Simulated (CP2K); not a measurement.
# HNO3 (SMILES O=[N+]([O-])O): AM1

Aim: the energy change on altering one bond length of HNO3 at AM1, from 2 runs. 

The results are computed with CP2K 2026.2.

5 further runs of the same task are left out: 4 that didn't finish, 1 set aside as unsound or not needed.

**1. Starting point**

HNO3 has 5 atoms, charge 0, and is taken as a singlet. As SMILES, `O=[N+]([O-])O`. The coordinates come from a PBE0-D4/def2-TZVP relaxation. This is one conformer, not always the lowest.

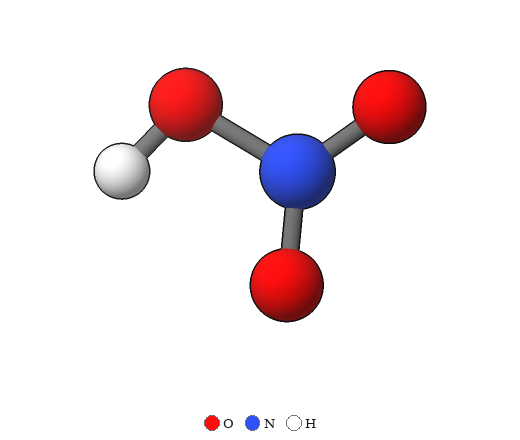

The structure, seen from a chosen angle (oxygen red, nitrogen blue, hydrogen white).

**2. The energy at AM1**

The input, run.inp:

```
&GLOBAL
   PROJECT_NAME run
   RUN_TYPE ENERGY
   PRINT_LEVEL MEDIUM
&END GLOBAL
&FORCE_EVAL
   METHOD QUICKSTEP
   &DFT
      CHARGE 0
      MULTIPLICITY 1
      &QS
         METHOD AM1
         EPS_DEFAULT 1.0E-10
         &SE
            &COULOMB
               CUTOFF [angstrom] 50
               RC_RANGE [angstrom] 0
            &END COULOMB
            &EXCHANGE
               CUTOFF [angstrom] 50
               RC_RANGE [angstrom] 0
            &END EXCHANGE
         &END SE
      &END QS
      &POISSON
         PERIODIC NONE
         POISSON_SOLVER ANALYTIC
      &END POISSON
      &SCF
         SCF_GUESS ATOMIC
         EPS_SCF 1.0E-06
         MAX_SCF 50
         &OT ON
            MINIMIZER DIIS
            PRECONDITIONER FULL_ALL
         &END OT
         &OUTER_SCF
            EPS_SCF 1.0E-06
            MAX_SCF 10
         &END OUTER_SCF
      &END SCF
      &PRINT
         &MOMENTS
            PERIODIC F
            REFERENCE COM
            MAX_MOMENT 1
         &END MOMENTS
         &MO_CUBES
            NLUMO 3
            NHOMO -1
            WRITE_CUBE F
         &END MO_CUBES
         &HIRSHFELD OFF
         &END HIRSHFELD
      &END PRINT
   &END DFT
   &SUBSYS
      &CELL
         ABC [angstrom] 10.2 10.1 9.5
         PERIODIC NONE
      &END CELL
      &COORD
         UNIT bohr
         O      2.4904134    -0.5967755     1.4106806
         N      0.4782708    -0.5286131     0.4274372
         O     -1.1271082    -2.1239766     0.2673018
         O     -0.0832991     1.7630200    -0.7066820
         H     -1.7582768     1.4863452    -1.3987186
      &END COORD
      &TOPOLOGY
         &CENTER_COORDINATES
         &END CENTER_COORDINATES
      &END TOPOLOGY
   &END SUBSYS
&END FORCE_EVAL
```

The run is started by

```bash
$ OMP_NUM_THREADS=1 cp2k.psmp run.inp > run.out
```

Output:

```text
CP2K| version string:                                       CP2K version 2026.2
[...]
 GLOBAL| Method name                                                        CP2K
[...]
 GLOBAL| Run type                                                         ENERGY
[...]
                             - Atoms:                                          5
[...]
                             - Spherical basis functions:                     17
[...]
 Number of electrons:                                                         24
[...]
     1 OT DIIS     0.15E+00    0.0     0.46709340       -39.0785822432 -3.91E+01
[...]
     2 OT DIIS     0.15E+00    0.0     0.00000099       -43.3098509286 -6.27E-11
  *** SCF run converged in     2 steps ***
  Core-core repulsion energy [eV]:                           1672.23607433490156
  Core Hamiltonian energy [eV]:                             -1955.19749454030398
  Two-electron integral energy [eV]:                        -1791.11911636752984
  Electronic energy [eV]:                                   -2850.75705272406867
  Total energy [eV]:                                        -1178.52097838916734
  Atomic reference energy [eV]:                              1177.01039721018310
  Heat of formation [kcal/mol]:                               -34.83483229189036
[...]
 SE_DIPOLE| Moment [Debye]          1.51439388      -1.14655561       1.15428801
 SE_DIPOLE| Derivative [a.u.]       0.00000000       0.00000000       0.00000000
 *** WARNING in qs_scf_post_se.F:140 :: Printing of MO cube files not ***
 *** implemented for Semi-Empirical method.                           ***
 ENERGY| Total FORCE_EVAL ( QS ) energy [hartree]            -43.309850928629459
[...]
```

It took 0.48 s on 1 thread of Arm Neoverse V2, shared host.

**3. The distorted shape at the same level**

The input, molecule.inp:

```
&GLOBAL
  PROJECT molecule
  RUN_TYPE ENERGY
  PRINT_LEVEL MEDIUM
&END GLOBAL

&FORCE_EVAL
  METHOD QUICKSTEP
  &DFT
    &QS
      METHOD AM1
      EPS_DEFAULT 1.0E-10
      &SE
        &COULOMB
          CUTOFF [angstrom] 50
          RC_RANGE [angstrom] 0
        &END COULOMB
        &EXCHANGE
          CUTOFF [angstrom] 50
          RC_RANGE [angstrom] 0
        &END EXCHANGE
      &END SE
    &END QS
    ! cluster boundary conditions
    &POISSON
      PERIODIC NONE
      POISSON_SOLVER ANALYTIC
    &END POISSON
    ! SCF settings
    &SCF
      SCF_GUESS ATOMIC
      EPS_SCF 1.0E-06
      MAX_SCF 50
      &OT
        MINIMIZER DIIS
        PRECONDITIONER FULL_ALL
      &END OT
      &OUTER_SCF
        EPS_SCF 1.0E-06
        MAX_SCF 10
      &END OUTER_SCF
    &END SCF
    &PRINT
      &MOMENTS
        PERIODIC F
        REFERENCE COM
        MAX_MOMENT 1
      &END MOMENTS
      &MO_CUBES
        NLUMO 3
        NHOMO -1
        WRITE_CUBE F
      &END MO_CUBES
      &HIRSHFELD OFF
      &END HIRSHFELD
    &END PRINT
  &END DFT
  &SUBSYS
    &CELL
      ABC 10.6 10.7 9.5
      PERIODIC NONE
    &END CELL
    &COORD
      UNIT bohr
      O      3.7747109     0.6795096     1.5387889
      N      1.7625683     0.7476720     0.5555455
      O     -1.1271082    -2.1239766     0.2673018
      O      1.2009984     3.0393051    -0.5785737
      H     -0.4739792     2.7626303    -1.2706103
    &END COORD
    &TOPOLOGY
      &CENTER_COORDINATES
      &END CENTER_COORDINATES
    &END TOPOLOGY
  &END SUBSYS
&END FORCE_EVAL
```

The run is started by

```bash
$ OMP_NUM_THREADS=1 cp2k.psmp molecule.inp > molecule.out
```

Output:

```text
CP2K| version string:                                       CP2K version 2026.2
[...]
 GLOBAL| Method name                                                        CP2K
[...]
 GLOBAL| Run type                                                         ENERGY
[...]
                             - Atoms:                                          5
[...]
                             - Spherical basis functions:                     17
[...]
 Number of electrons:                                                         24
[...]
     1 OT DIIS     0.15E+00    0.0     0.41155666       -39.5300140086 -3.95E+01
[...]
    20 OT DIIS     0.15E+00    0.0     0.00000088       -43.1217242949 -4.80E-10
  *** SCF run converged in    20 steps ***
  Core-core repulsion energy [eV]:                           1443.37616690819664
  Core Hamiltonian energy [eV]:                             -1929.20863549939872
  Two-electron integral energy [eV]:                        -1375.13864750935068
  Electronic energy [eV]:                                   -2616.77795925407418
  Total energy [eV]:                                        -1173.40179234587731
  Atomic reference energy [eV]:                              1177.01039721018310
  Heat of formation [kcal/mol]:                                83.21641167296669
[...]
 SE_DIPOLE| Moment [Debye]          1.39990969      -0.41776994       0.82396674
 SE_DIPOLE| Derivative [a.u.]       0.00000000       0.00000000       0.00000000
 *** WARNING in qs_scf_post_se.F:140 :: Printing of MO cube files not ***
 *** implemented for Semi-Empirical method.                           ***
 ENERGY| Total FORCE_EVAL ( QS ) energy [hartree]            -43.121724294928079
[...]
```

It took 0.58 s on 1 thread of Arm Neoverse V2, shared host.

**4. What came out**

At AM1:

```
                                                         quantity           value
                                        first shape: total energy    -43.30985 Eh
                                       first shape: dipole moment          2.22 D
                                   first shape: heat of formation  -34.8 kcal/mol
                                    distorted shape: total energy    -43.12172 Eh
                                   distorted shape: dipole moment          1.68 D
                               distorted shape: heat of formation   83.2 kcal/mol
energy change with the N2–O3 bond stretched from 1.201 to 2.161 Å        5.119 eV
```

What this shows: One bond (distorted shape) is far stretched, which a spin-restricted single reference describes badly. With the N2–O3 bond stretched from 1.201 to 2.161 Å the energy rises by 5.12 eV (494 kJ/mol). The first shape isn't relaxed at this level, so the change isn't measured from a minimum. A restricted reference can't describe the breaking bond well at this length.
